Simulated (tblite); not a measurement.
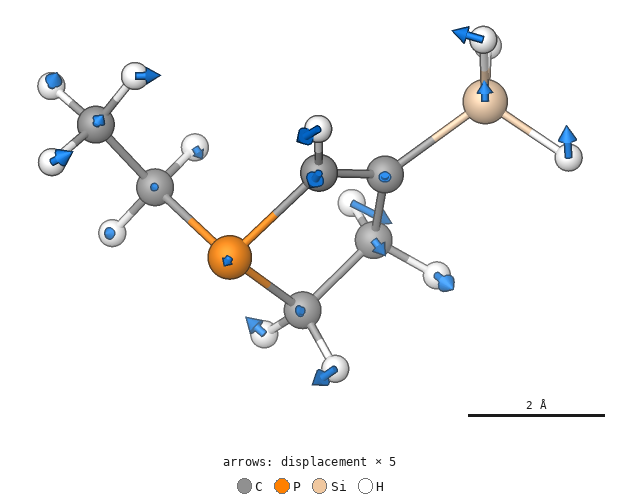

This is a relaxation of C₆H₁₃PSi. The starting structure is drawn; blue arrows show the displacements, 5 times their true length. The two geometries are superimposed by the best rigid fit.

Style: ball-and-stick. Shown at a tilt.

Theory: GFN2-xTB geometry optimisation, gas phase in tblite 0.8.0. 

Question: Atoms of which element are displaced furthest, and by how much?

Answer: Hydrogen: up to 0.14 Å, against 0.08 Å for carbon.

Question: What did the optimiser do to the structure, and how much energy did it gain?

Answer: An H atom moves most after the best rigid fit: 0.14 Å. By element the largest moves are H 0.14 Å, C 0.08 Å, Si 0.06 Å, P 0.03 Å. Some distances before and after: C–Si 1.833 → 1.882 Å, C–P 1.856 → 1.823 Å, H–Si 1.493 → 1.462 Å, C–C 1.519 → 1.504 Å. Bond angles that change, for instance: P–C–C 111.7° → 115.6°, P–C–H 123.7° → 120.6°, P–C–H 112.8° → 110.7°. After 53 geometry steps the energy has fallen by 11.5 kJ/mol.

The GFN2-xTB geometry optimisation behind this (21 atoms in its input) took 0.37 s on one thread of Arm Neoverse V2, with a peak memory of 0.18 GiB. The host was shared, so the time is rough.
